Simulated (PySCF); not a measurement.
## Electronic structure of C$_{4}$H$_{13}$NSi$_{2}$ in real space

```xyz
20

Si    2.8344   -0.0350   -0.3601
C     1.2197   -1.0322   -0.2326
C     0.0584   -0.2406    0.3595
C    -1.2192   -1.0783    0.4749
N    -2.2967   -0.1500    0.7471
Si   -2.0767    1.4089    0.0676
C    -0.2949    1.0066   -0.4515
H     3.0538    0.7113    0.8813
H     2.7850    0.8996   -1.4867
H     3.9446   -0.9686   -0.5707
H     0.9330   -1.3927   -1.2241
H     1.3878   -1.9217    0.3805
H     0.3257    0.0801    1.3723
H    -1.3895   -1.6356   -0.4590
H    -1.1390   -1.8068    1.2892
H    -3.1803   -0.5799    0.9611
H    -2.2034    2.4263    1.1142
H    -2.9249    1.7403   -1.0858
H    -0.2457    0.7769   -1.5170
H     0.4228    1.8020   -0.2633
```

Geometry: GFN2-xTB.

All numbers below come from PySCF 2.14.0, PBE0/pcSseg-1, SCF density, gas phase, non-relativistic.

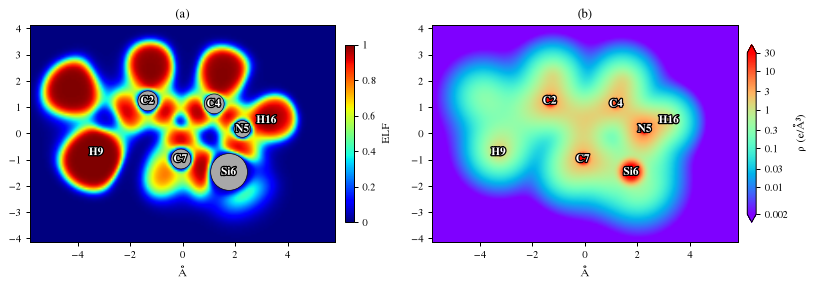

Figure 1. (a) ELF; (b) electron density on the plane of atoms N5, Si6 and C7. Grey discs cover the atomic cores in the ELF map.

Question: Interpret the plot.

Answer: The section cuts through C, N, Si and H sites.
C–N (1.45 Å): ρ at the midpoint is about 1.9 e/Å³; the ELF peaks at about 0.90 between the atoms; a shared electron pair.
Si–N (1.71 Å): ρ is about 1.1 e/Å³ halfway; the ELF peaks at about 0.90 between the atoms (a shared but strongly polarised pair).
C–Si (1.90 Å): ρ at the midpoint is about 0.92 e/Å³; the ELF peaks at about 0.95 between the atoms; a shared electron pair.
N–H (1.01 Å): ρ at the midpoint is about 2.8 e/Å³; the ELF climbs to about 1 towards the hydrogen, as it does in any bond to H: a covalent bond by its length.

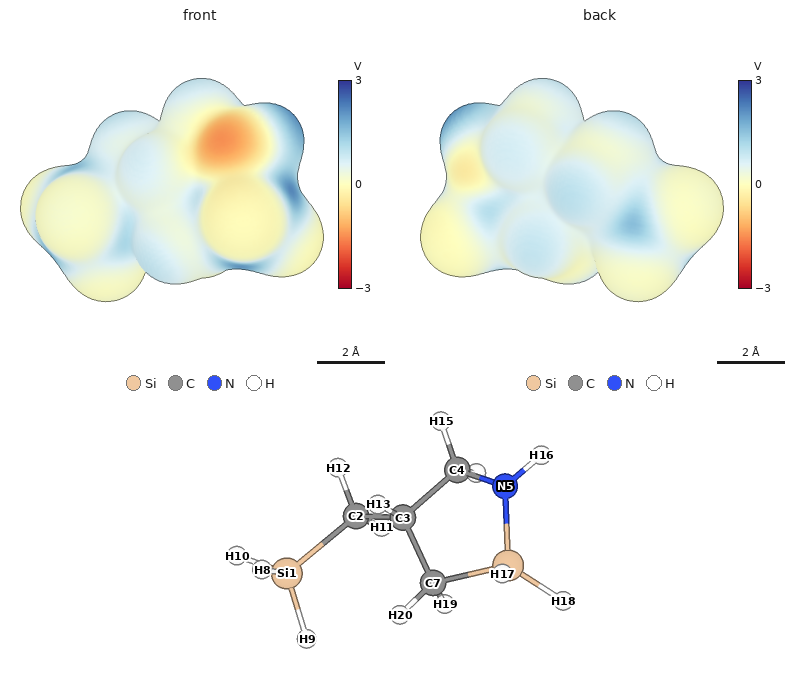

Figure 2. The electrostatic potential painted on the density surface at 0.004 e/bohr³, seen from the front and from behind; red is negative and blue positive. The bare structure is drawn below in the same view.

Question: Describe the electrostatic potential map.

Answer: The most negative region (about −1.4 V) lies over N5, the most positive (about +2.0 V) over Si6 and H16. N5 is a likely acceptor of a hydrogen bond.

Time and hardware: the PBE0/pcSseg-1 NMR shielding run behind this (20 atoms in its input) needed 74 s (wall time) on one thread of Arm Neoverse N1, with a peak memory of 0.88 GiB. The host was shared with other jobs, which can slow a run.
